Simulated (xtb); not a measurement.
## Run report: BSi₂PH₈O, geometry relaxation (part 1 of 5)

The run: geometry relaxation of BSi₂PH₈O, SMILES [SiH3]OBP[SiH3]. Method and program: GFN2-xTB (xtb 6.7.1).

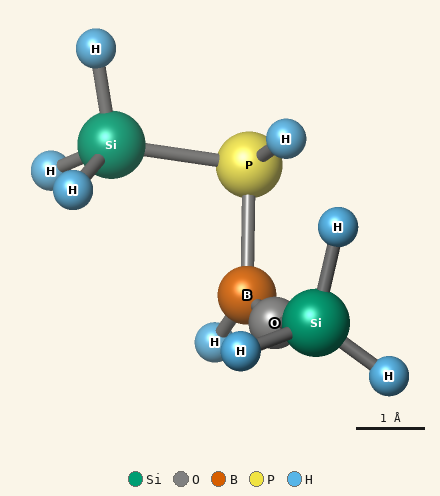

The input geometry (ball-and-stick view, seen at a tilt).

**The input (mol.xyz)**
```
13
start
Si    -2.06791     0.63600     1.33288
O     -0.70849     1.21774     0.51458
B      0.17898     1.25752    -0.25786
P      0.39603    -0.01895    -1.80206
Si     1.86310    -1.19223    -0.79219
H     -1.47354     0.26023     2.51733
H     -2.93050     1.67715     1.30117
H     -2.48308    -0.49280     0.47052
H      1.11094     2.13627    -0.28850
H     -0.70260    -0.72771    -1.47101
H      1.90947    -2.52786    -1.40689
H      1.71044    -1.45207     0.68187
H      3.26282    -0.59846    -0.98819
```

**File detailed.inp**
```
$opt
   hessian=old
$end
```

Hardware: 1 thread of Intel Xeon @ 2.50GHz (Skylake/Cascade Lake), 189 GiB of memory available, shared host.

Launched with:
```bash
xtb mol.xyz --opt tight -I detailed.inp --chrg 0 -P 1 > mol.out 2> xtb.err
```

**What the program printed**
```
* xtb version 6.7.1
   ID    Z sym.   atoms
    1   14 Si     1, 5
    2    8 O      2
    3    5 B      3
    4   15 P      4
    5    1 H      6-13

           -------------------------------------------------
          |                Calculation Setup                |
           -------------------------------------------------

          program call               : xtb mol.xyz --opt tight -I detailed.inp --chrg 0 -P 1
          coordinate file            : mol.xyz
          omp threads                :                     1

           -------------------------------------------------
          |                 G F N 2 - x T B                 |
           -------------------------------------------------

      * Hamiltonian:
        H0-scaling (s, p, d)           1.850000    2.230000    2.230000
        zeta-weighting                 0.500000
      * Dispersion:
        s8                             2.700000
        a1                             0.520000
        a2                             5.000000
        s9                             5.000000
      * Repulsion:
        kExp                           1.500000    1.000000
        rExp                           1.000000
      * Coulomb:
        alpha                          2.000000
        third order                    shell-resolved
        anisotropic                    true
        a3                             3.000000
        a5                             4.000000
        cn-shift                       1.200000
        cn-exp                         4.000000
        max-rad                        5.000000

          ...................................................
          :                      SETUP                      :
          :.................................................:
          :  # basis functions                  46          :
          :  # atomic orbitals                  43          :
          :  # shells                           21          :
          :  # electrons                        30          :
          :  max. iterations                   250          :
          :  Hamiltonian                  GFN2-xTB          :
          :  restarted?                      false          :
          :  GBSA solvation                  false          :
          :  PC potential                    false          :
          :  electronic temp.          300.0000000     K    :
          :  accuracy                    1.0000000          :
          :  -> integral cutoff          0.2500000E+02      :
          :  -> integral neglect         0.1000000E-07      :
          :  -> SCF convergence          0.1000000E-05 Eh   :
          :  -> wf. convergence          0.1000000E-03 e    :
          :  Broyden damping             0.4000000          :
          :  net charge                          0          :
          :  unpaired electrons                  0          :
          ...................................................

 iter      E             dE          RMSdq      gap      omega  full diag
   1    -15.2545709 -0.152546E+02  0.894E+00    4.53       0.0  T
   2    -15.5718248 -0.317254E+00  0.655E+00    3.49       1.0  T
   3    -15.5881519 -0.163271E-01  0.355E+00    3.43       1.0  T
   4    -15.5748878  0.132641E-01  0.261E+00    3.53       1.0  T
   5    -15.5978966 -0.230088E-01  0.881E-01    3.64       1.0  T
   6    -15.5995523 -0.165565E-02  0.396E-01    3.58       1.0  T
   7    -15.5998391 -0.286789E-03  0.131E-01    3.58       1.0  T
   8    -15.5998505 -0.114630E-04  0.689E-02    3.60       1.0  T
   9    -15.5998500  0.556447E-06  0.381E-02    3.60       1.0  T
  10    -15.5998544 -0.444220E-05  0.193E-02    3.60       1.4  T
  11    -15.5998548 -0.424379E-06  0.525E-03    3.60       5.3  T
  12    -15.5998549 -0.455385E-07  0.256E-03    3.60      10.8  T
  13    -15.5998549 -0.150224E-07  0.585E-04    3.60      47.5  T
  14    -15.5998549 -0.106382E-09  0.231E-04    3.60     120.0  T

   *** convergence criteria satisfied after 14 iterations ***

         #    Occupation            Energy/Eh            Energy/eV
      -------------------------------------------------------------
         1        2.0000           -0.7942676             -21.6131
       ...           ...                  ...                  ...
         9        2.0000           -0.4655459             -12.6681
        10        2.0000           -0.4580458             -12.4641
        11        2.0000           -0.4359340             -11.8624
        12        2.0000           -0.4251536             -11.5690
        13        2.0000           -0.4180510             -11.3757
        14        2.0000           -0.3775216             -10.2729
        15        2.0000           -0.3600281              -9.7969 (HOMO)
        16                         -0.2277817              -6.1983 (LUMO)
        17                         -0.2190797              -5.9615
        18                         -0.2111221              -5.7449
        19                         -0.1927971              -5.2463
        20                         -0.1869134              -5.0862
       ...                                ...                  ...
        43                          1.1965864              32.5608
      -------------------------------------------------------------
                  HL-Gap            0.1322464 Eh            3.5986 eV
             Fermi-level           -0.2939049 Eh           -7.9976 eV

 SCC (total)                   0 d,  0 h,  0 min,  0.018 sec
 SCC setup                      ...        0 min,  0.000 sec (  0.639%)
 Dispersion                     ...        0 min,  0.000 sec (  0.437%)
 classical contributions        ...        0 min,  0.000 sec (  0.157%)
 integral evaluation            ...        0 min,  0.002 sec ( 13.986%)
 iterations                     ...        0 min,  0.010 sec ( 57.142%)
 molecular gradient             ...        0 min,  0.005 sec ( 26.566%)
 printout                       ...        0 min,  0.000 sec (  0.981%)

         :::::::::::::::::::::::::::::::::::::::::::::::::::::
         ::                     SUMMARY                     ::
         :::::::::::::::::::::::::::::::::::::::::::::::::::::
         :: total energy             -15.423911989271 Eh    ::
         :: gradient norm              0.296372486242 Eh/a0 ::
         :: HOMO-LUMO gap              3.598607090841 eV    ::
         ::.................................................::
         :: SCC energy               -15.599835781082 Eh    ::
         :: -> isotropic ES            0.073356058046 Eh    ::
         :: -> anisotropic ES         -0.004019328850 Eh    ::
         :: -> anisotropic XC         -0.000637284807 Eh    ::
         :: -> dispersion             -0.010017806181 Eh    ::
         :: repulsion energy           0.175923791811 Eh    ::
         :: add. restraining           0.000000000000 Eh    ::
         :: total charge               0.000000000000 e     ::
         :::::::::::::::::::::::::::::::::::::::::::::::::::::

      -----------------------------------------------------------
     |                   =====================                   |
     |                        A N C O P T                        |
     |                   =====================                   |
     |               Approximate Normal Coordinate               |
     |                Rational Function Optimizer                |
      -----------------------------------------------------------
      -----------------------------------------------------------
     |                   =====================                   |
     |                        A N C O P T                        |
     |                   =====================                   |
     |               Approximate Normal Coordinate               |
     |                Rational Function Optimizer                |
      -----------------------------------------------------------

          ...................................................
          :                      SETUP                      :
          :.................................................:
          :   optimization level             tight          :
          :   max. optcycles                   200          :
          :   ANC micro-cycles                  20          :
          :   degrees of freedom                33          :
          :.................................................:
          :   RF solver                   davidson          :
          :   write xtbopt.log                true          :
          :   linear?                        false          :
          :   energy convergence         0.1000000E-05 Eh   :
          :   grad. convergence          0.8000000E-03 Eh/α :
          :   maxmium RF displ.          1.0000000          :
          :   Hlow (freq-cutoff)         0.1000000E-01      :
          :   Hmax (freq-cutoff)         5.0000000          :
          :   S6 in model hess.         20.0000000          :
          ...................................................

generating ANC from exact Hessian ...
Using Lindh-Hessian (1995)
 Shifting diagonal of input Hessian by    1.0538238122822207E-002
 Lowest  eigenvalues of input Hessian
    0.010000    0.010081    0.000000    0.010354    0.010384    0.000000
    0.000000    0.000000    0.000000    0.000000    0.011238    0.013986
    0.014519    0.015269    0.018148    0.019964    0.024618    0.025715
 Highest eigenvalues
    0.662273    0.790034    0.835868    0.978038    0.989514    2.499555

........................................................................
.............................. CYCLE    1 ..............................
........................................................................

 iter      E             dE          RMSdq      gap      omega  full diag
   1    -15.5998549 -0.155999E+02  0.619E-05    3.60       0.0  T
   2    -15.5998549 -0.892797E-11  0.319E-05    3.60     869.6  T
   3    -15.5998549 -0.127365E-11  0.233E-05    3.60    1191.0  T
     SCC iter.                  ...        0 min,  0.003 sec
     gradient                   ...        0 min,  0.004 sec
 * total energy  :   -15.4239120 Eh     change       -0.2465868E-09 Eh
   gradient norm :     0.2963727 Eh/α   predicted     0.0000000E+00 (-100.00%)
   displ. norm   :     0.3001682 α      lambda       -0.5656782E-01
   maximum displ.:     0.1334865 α      in ANC's #25, #24, #33, ...

........................................................................
.............................. CYCLE    2 ..............................
........................................................................

 iter      E             dE          RMSdq      gap      omega  full diag
   1    -15.5847573 -0.155848E+02  0.967E-01    3.55       0.0  T
   2    -15.5855667 -0.809387E-03  0.571E-01    3.61       1.0  T
   3    -15.5856201 -0.534696E-04  0.267E-01    3.63       1.0  T
   4    -15.5856283 -0.818499E-05  0.973E-02    3.63       1.0  T
   5    -15.5856466 -0.182414E-04  0.367E-02    3.63       1.0  T
   6    -15.5856468 -0.275967E-06  0.182E-02    3.63       1.5  T
   7    -15.5856468 -0.200779E-08  0.821E-03    3.63       3.4  T
   8    -15.5856470 -0.164665E-06  0.486E-03    3.63       5.7  T
   9    -15.5856470 -0.416683E-07  0.224E-03    3.63      12.4  T
  10    -15.5856470 -0.406969E-08  0.106E-03    3.63      26.2  T
  11    -15.5856470 -0.991848E-09  0.304E-04    3.63      91.3  T
  12    -15.5856470 -0.667058E-10  0.871E-05    3.63     318.3  T
     SCC iter.                  ...        0 min,  0.007 sec
     gradient                   ...        0 min,  0.005 sec
 * total energy  :   -15.4571495 Eh     change       -0.3323753E-01 Eh
   gradient norm :     0.0921174 Eh/α   predicted    -0.3083234E-01 (  -7.24%)
   displ. norm   :     0.2628640 α      lambda       -0.1050139E-01
   maximum displ.:     0.1218354 α      in ANC's #5, #12, #22, ...

........................................................................
.............................. CYCLE    3 ..............................
........................................................................

 iter      E             dE          RMSdq      gap      omega  full diag
   1    -15.5902628 -0.155903E+02  0.770E-01    3.59       0.0  T
   2    -15.5904863 -0.223488E-03  0.459E-01    3.63       1.0  T
   3    -15.5904957 -0.934595E-05  0.137E-01    3.66       1.0  T
   4    -15.5905080 -0.123073E-04  0.437E-02    3.65       1.0  T
   5    -15.5905119 -0.389409E-05  0.216E-02    3.65       1.3  T
   6    -15.5905120 -0.860374E-07  0.848E-03    3.65       3.3  T
   7    -15.5905120 -0.609865E-07  0.553E-03    3.65       5.0  T
   8    -15.5905121 -0.587805E-07  0.148E-03    3.65      18.7  T
   9    -15.5905121 -0.348559E-08  0.837E-04    3.65      33.1  T
  10    -15.5905121 -0.478252E-09  0.251E-04    3.65     110.3  T
     SCC iter.                  ...        0 min,  0.007 sec
     gradient                   ...        0 min,  0.005 sec
 * total energy  :   -15.4628214 Eh     change       -0.5671902E-02 Eh
   gradient norm :     0.0300226 Eh/α   predicted    -0.5613505E-02 (  -1.03%)
   displ. norm   :     0.3495498 α      lambda       -0.3740390E-02
   maximum displ.:     0.1479792 α      in ANC's #10, #6, #5, ...

........................................................................
.............................. CYCLE    4 ..............................
........................................................................

 iter      E             dE          RMSdq      gap      omega  full diag
   1    -15.5853461 -0.155853E+02  0.973E-01    3.33       0.0  T
   2    -15.5854972 -0.151100E-03  0.584E-01    3.32       1.0  T
   3    -15.5854633  0.339446E-04  0.152E-01    3.35       1.0  T
   4    -15.5855253 -0.619848E-04  0.452E-02    3.34       1.0  T
   5    -15.5855253  0.159952E-07  0.295E-02    3.34       1.0  T
   6    -15.5855269 -0.159714E-05  0.219E-02    3.34       1.3  T
   7    -15.5855273 -0.472592E-06  0.793E-03    3.34       3.5  T
   8    -15.5855274 -0.416796E-07  0.216E-03    3.34      12.8  T
   9    -15.5855274 -0.170019E-08  0.919E-04    3.34      30.2  T
  10    -15.5855274 -0.925196E-09  0.296E-04    3.34      93.6  T
     SCC iter.                  ...        0 min,  0.007 sec
     gradient                   ...        0 min,  0.004 sec
 * total energy  :   -15.4606642 Eh     change        0.2157232E-02 Eh
   gradient norm :     0.0308625 Eh/α   predicted    -0.2098704E-02 (-197.29%)
   displ. norm   :     0.2385530 α      lambda       -0.6211896E-02
   maximum displ.:     0.1482941 α      in ANC's #10, #6, #5, ...
```

Timing: the xtb run behind this (13 atoms in its input) took 0.44 s of wall time on one thread of Intel Xeon at 2.5 GHz (Skylake/Cascade Lake). The machine was shared with other jobs.
